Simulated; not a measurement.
# B2I3: a trial structure relaxed, part 2 of 2

Where does B2I3 go from the start given, A-type sesquioxide type (P-3m1, No. 164)?

DFT PBE, scalar-relativistic, plane waves, PAW. The steps go on from the part before.

### 4 The relaxation

input.yaml

```yaml
crystal:
  lattice:
    - [4.4007402619, 0.0, 0.0]
    - [-2.200370131, 3.8111528623, 0.0]
    - [0.0, 0.0, 8.0469723466]
  atoms:
    - { symbol: B, position: [0.3333333333, 0.6666666667, 0.3874204422] }
    - { symbol: B, position: [0.6666666667, 0.3333333333, 0.6125795578] }
    - { symbol: I, position: [0.0, 0.0, 0.0] }
    - { symbol: I, position: [0.3333333333, 0.6666666667, 0.6782808046] }
    - { symbol: I, position: [0.6666666667, 0.3333333333, 0.3217191954] }
basis:
  ecutwfc: 420
kpoints:
  mp_grid: { grid: [12, 12, 6] }
hamiltonian:
  xc: pbe
scf:
  occupations: { method: gaussian, width: 0.1 }
output:
  forces: true
  stress: true
  eigenvalues: true
relax:
  adjacent_minimum: "off"
  f_tol: 0.01
  max_steps: 80
  cell: { stress_tol: 0.05 }
```

The run is started by

```sh
dft run input.yaml --threads 1 --pin off --max-ram 2560MiB --backend cpu --events-out ev --progress --plain --runs-dir out
```

The log of the run, cut to the lines that bear on the results:

```text
Warning: RAYON_NUM_THREADS=1 ignored (pool sized by the plan → 1); use --threads N
[...]
Pseudopotentials: kind: paw
Pseudopotential: B, paw, valence charge 3, recommended cutoff 420 eV (normal), B.paw
Pseudopotential: I, paw, valence charge 17, recommended cutoff 420 eV (normal), I.paw
Functional definition: PBE
[...]
Crystal: 5 atoms, lattice volume = 134.963 Å³
Basis set: ecut = 420 eV, 2649 PW (Γ), exchange–correlation on 60×60×108 points (8 copies of the dense FFT grid, shifted against one another)
Bands: 35, of which v1, the nominal top of the filled ones, is band 29 counted from 1 (28 counted from 0)
Symmetry: 12 space group operations
Space group: P-3m1 (ITA 164), of the structure as read, at distance tolerance 5.1e-5 Å
k-points: 100 of 864
[...]
SCF iter   1: F=—  HF=-22844.159469 eV  |F-HF|=—  |Δ(HF+E_count)|=         —  Δρ=3.40e-3  dr2=3.65e-2  ethr=1.77e-3  ⟨swp⟩=7.5  Hψ=15490  notcnv=0
[...]
       -0.000000      -0.000000       0.009077
  P = ⅓ Tr σ = 0.0025 GPa (0.025 kbar)
--- Band table (eV; the first three rows and the last of 100) ---
[...]
--- Relaxed structure (4 steps of the walk, 3 accepted, 1 SCFs on fresh bases) ---
  F+E_penalty+E_count = -22844.15681513 eV   max|allowed force component| = 8.993e-4 eV/Å   (the final SCF, on the basis selected at the relaxed cell)
  cell:  # Å, volume = 134.7113 Å³
    - [4.382689467578971, 2.8749147736629125e-11, -1.3218575968387049e-33]
    - [-2.191344733814383, 3.79552041580751, 1.8056910574821375e-33]
    - [-2.4170823304461543e-33, 2.417082330446153e-33, 8.098265951825757]
  atoms:
    - { symbol: B, position: [0.33333333333333326, 0.6666666666666664, 0.38613137135737946] }
    - { symbol: B, position: [0.6666666666666666, 0.33333333333333326, 0.6138686286426204] }
    - { symbol: I, position: [1.195605077169689e-33, -1.1791278648886045e-34, 2.155746784329091e-20] }
    - { symbol: I, position: [0.33333333333333326, 0.6666666666666664, 0.6780442949031413] }
    - { symbol: I, position: [0.6666666666666666, 0.33333333333333326, 0.32195570509685834] }
```

Run time: 2.5 min. Hardware: 1 thread of Arm Neoverse V1, shared host; peak memory 0.61 GiB.

The steps of the relaxation:

```csv
step,E - E(step 1) (eV/cell),largest force component (eV/Å),pressure (GPa),volume (Å³)
1,0.0000,0.1017,0.08,134.96
2,-0.0035,0.0206,0.01,134.71
3,-0.0031,0.0542,0.01,134.74
4,-0.0037,0.0009,0.00,134.71
5,-0.0037,0.0009,0.00,134.71
```

Step 1 is the start. Step 5 repeats the geometry before it on a plane-wave basis chosen anew for that cell, so its energy need not be comparable with the rows above. Step 3 was tried and not accepted.

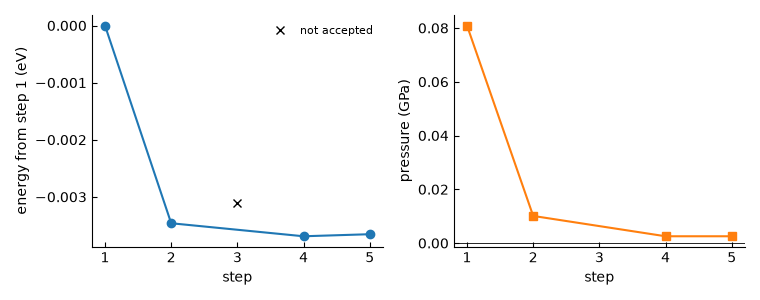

Energy and pressure along the relaxation.

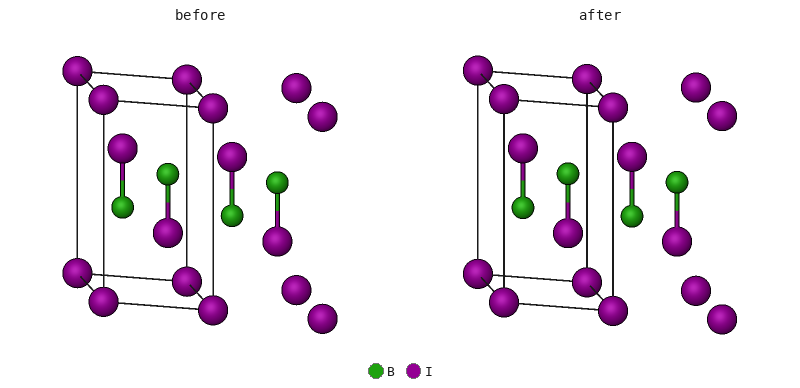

Before and after, at one scale. The change is too small to see at this scale.

|  | before | after | change |
| --- | --- | --- | --- |
| a (Å) | 4.401 | 4.383 | -0.4 % |
| b (Å) | 4.401 | 4.383 | -0.4 % |
| c (Å) | 8.047 | 8.098 | +0.6 % |
| volume (Å³/atom) | 26.99 | 26.94 | -0.2 % |
| shortest distance (Å) | 2.341 | 2.364 | +1.0 % |
| space group (0.01 Å) | P-3m1 | P-3m1 | same |

Forces and stress were held to the start's 12 operations: a distortion of lower symmetry was not tested.

### 5 Changed: n_extra_bands 4

input.yaml

```yaml
crystal:
  lattice:
    - [4.3826894676, 0.0, 0.0]
    - [-2.1913447338, 3.7955204158, 0.0]
    - [0.0, 0.0, 8.0982659518]
  atoms:
    - { symbol: B, position: [0.3333333333, 0.6666666667, 0.3861313714] }
    - { symbol: B, position: [0.6666666667, 0.3333333333, 0.6138686286] }
    - { symbol: I, position: [0.0, 0.0, 0.0] }
    - { symbol: I, position: [0.3333333333, 0.6666666667, 0.6780442949] }
    - { symbol: I, position: [0.6666666667, 0.3333333333, 0.3219557051] }
basis:
  ecutwfc: 420
kpoints:
  mp_grid: { grid: [12, 12, 6] }
hamiltonian:
  xc: pbe
scf:
  occupations: { method: gaussian, width: 0.1 }
  n_extra_bands: 4
output:
  forces: true
  eigenvalues: true
  stress: true
```

The run is started by

```sh
dft run input.yaml --threads 1 --pin off --max-ram 2560MiB --backend cpu --events-out ev --progress --plain --runs-dir out
```

The log of the run, cut to the lines that bear on the results:

```text
Warning: RAYON_NUM_THREADS=1 ignored (pool sized by the plan → 1); use --threads N
scf.n_extra_bands = 4 over 29 filled bands (N_el = 57.0): the run solves 33 bands
[...]
[... 4 set-up lines as earlier in the session ...]
[...]
Crystal: 5 atoms, lattice volume = 134.711 Å³
Basis set: ecut = 420 eV, 2661 PW (Γ), exchange–correlation on 60×60×120 points (8 copies of the dense FFT grid, shifted against one another)
Bands: 33, of which v1, the nominal top of the filled ones, is band 29 counted from 1 (28 counted from 0)
[... 2 set-up lines as earlier in the session ...]
k-points: 100 of 864
[...]
SCF iter   1: F=—  HF=-22844.163526 eV  |F-HF|=—  |Δ(HF+E_count)|=         —  Δρ=3.33e-3  dr2=3.85e-2  ethr=1.77e-3  ⟨swp⟩=6.7  Hψ=14082  notcnv=0
[...]
SCF iter   7: F=-22844.156815 eV  HF=-22844.156815 eV  |F-HF|=2.39e-8  |Δ(HF+E_count)|=   1.49e-7  Δρ=3.36e-6  dr2=1.43e-8  ethr=1.75e-10  ⟨swp⟩=7.3  Hψ=13868  notcnv=0
[...]
SCF converged after 7 iterations
Free energy (F): -22844.156815 eV
[...]
E sigma→0 (E₀):  -22844.153056 eV
Entropy (-TS):   -0.007518 eV (-1.504 meV/atom)
Fermi energy:    7.472936 eV
[...]
--- Forces (eV/Å), atoms counted from 1 ---
  atom   1  B      0.00000000     0.00000000     0.00080219
  atom   2  B     -0.00000000    -0.00000000    -0.00080219
  atom   3  I     -0.00000000     0.00000000     0.00000000
  atom   4  I      0.00000000     0.00000000    -0.00093941
  atom   5  I      0.00000000    -0.00000000     0.00093941
[...]
--- Stress (GPa, compression-positive) ---
       -0.000730       0.000000      -0.000000
        0.000000      -0.000730      -0.000000
       -0.000000       0.000000       0.008978
  P = ⅓ Tr σ = 0.0025 GPa (0.025 kbar)
--- Band table (eV; the first three rows and the last of 100) ---
[...]
```

Run time: 25 s. Hardware: 1 thread of Arm Neoverse V1, shared host; peak memory 0.56 GiB.

| run | ending | energy change | pressure (GPa) | gap (eV) | force (eV/Å) | cycles | time |
| --- | --- | --- | --- | --- | --- | --- | --- |
| step 4 | converged | 0 | 0.0 | 0.00 | 0.00 | - | 2.5 min |
| variant | converged | 0.0 meV/atom | 0.0 | 0.00 | 0.00 | 7 | 25 s |

With the changed band count the energy agrees within 0.5 meV/atom.

### 6 Results

What follows sums up all 2 parts. Changes of volume or cell count from the first structure of part 1.

Formation energies count from the elements, computed with the same settings in runs not shown here.

| quantity | value |
| --- | --- |
| cell | a = 4.383 Å, b = 4.383 Å, c = 8.098 Å, α = 90.00°, β = 90.00°, γ = 120.00° |
| space group | P-3m1 (No. 164) |
| volume | 26.94 Å³/atom |
| gap on the mesh | none (metal) |
| formation energy from the elements | +1.280 eV/atom |

In words: The space group stayed P-3m1, and from the first guess the volume went from 27.47 to 26.94 Å³/atom. The formation energy of +1.28 eV/atom is positive, so the elements lie lower than this structure; another structure of the compound can lie lower. Spin-orbit coupling is left out for I. Spin polarisation is off in the runs that give these values; a magnetic solution could lie lower.
